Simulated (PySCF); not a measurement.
C3H5Cl2NSi (SMILES N#C[SiH2]CC(Cl)Cl)

The calculation's input:

```
{"job": {"kind": "nmr", "xc": "PBE0", "basis": "pcSseg-1"}, "charge": 0, "multiplicity": 1}
N     -2.583404     1.018121     1.315535
C     -1.957908     0.203260     0.809383
Si    -0.921575    -1.109421    -0.024682
C      0.551124    -0.168962    -0.805576
C      1.103803     0.880471     0.122433
Cl     1.511005     0.162004     1.699008
Cl     2.567949     1.645835    -0.559218
H     -1.738415    -1.682583    -1.095996
H     -0.514814    -2.077888     0.987151
H      0.251401     0.321255    -1.733510
H      1.341347    -0.876024    -1.060181
H      0.390684     1.683247     0.319627
```

Command:

```sh
OMP_NUM_THREADS=1 python probes_run.py task.json out
```

Geometry: GFN2-xTB.

Computed with PBE0/pcSseg-1, SCF density, gas phase, non-relativistic in PySCF 2.14.0.

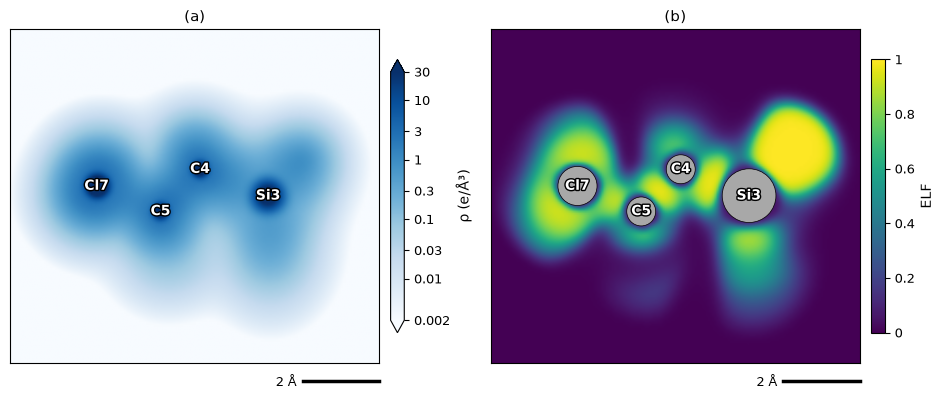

Figure 1. (a) electron density; (b) ELF on the plane of atoms C4, C5 and Cl7. Grey discs cover the atomic cores in the ELF map.

### What does the map show?

- The section cuts through Si, C and Cl sites.
- C–C (1.51 Å): ρ is about 1.7 e/Å³ halfway; the ELF peaks at about 0.95 between the atoms (a shared electron pair).
- C–Cl (1.79 Å): ρ is about 1.3 e/Å³ halfway; the ELF peaks at about 0.90 between the atoms; a covalent bond.
- C–Si (1.91 Å): ρ at the midpoint is about 0.9 e/Å³; the ELF peaks at about 0.95 between the atoms: localised, covalent bonding.
- The ELF also peaks beside Cl7, away from the bonds: lone-pair regions.

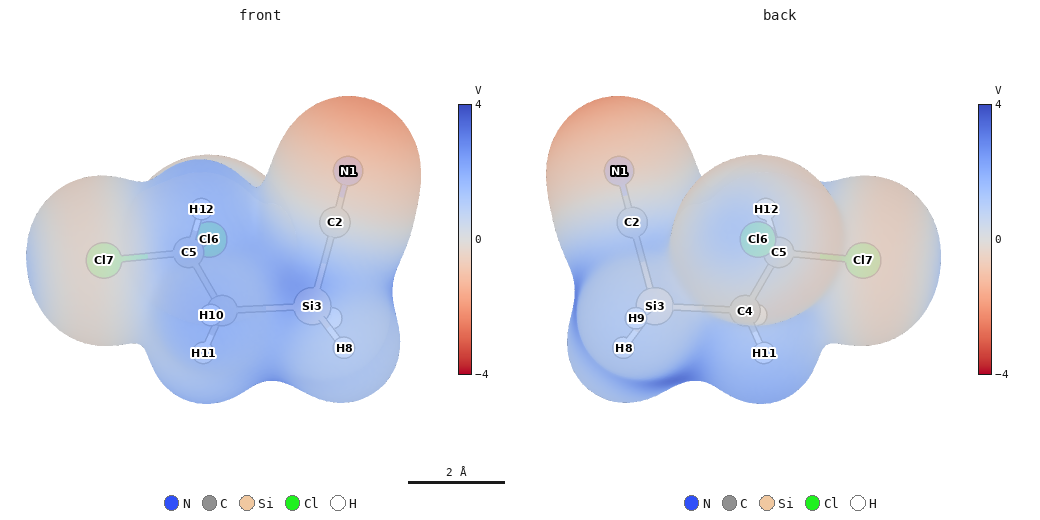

Figure 2. The electrostatic potential painted on the density surface at 0.004 e/bohr³, seen from the front and from behind; the colour scale runs from red (negative) to blue (positive).

### Which sites attract a positive test charge, and which a negative one?

A positive charge is drawn to the negative regions and a negative charge to the positive ones. The most negative region (about −1.8 V, or −42 kcal/mol for a unit charge) lies over N1, the most positive (about +2.9 V, or +67 kcal/mol for a unit charge) over Si3. Cl6 shows a σ-hole: about +1.0 V, or +23 kcal/mol for a unit charge at the tip opposite its bond, against about +0.1 V on its flanks. Cl7 shows a σ-hole: about +1.0 V, or +23 kcal/mol for a unit charge at the tip opposite its bond, against about −0.2 V on its flanks. N1 is a likely acceptor of a hydrogen bond.

### What dipole moment does the calculation give?

Its dipole moment is 3.72 D.

Run time: the PBE0/pcSseg-1 NMR shielding run behind this (12 atoms in its input) needed 50 s of wall time on one thread of Arm Neoverse N1, with a peak memory of 0.74 GiB. The host was shared with other jobs, which can slow a run.
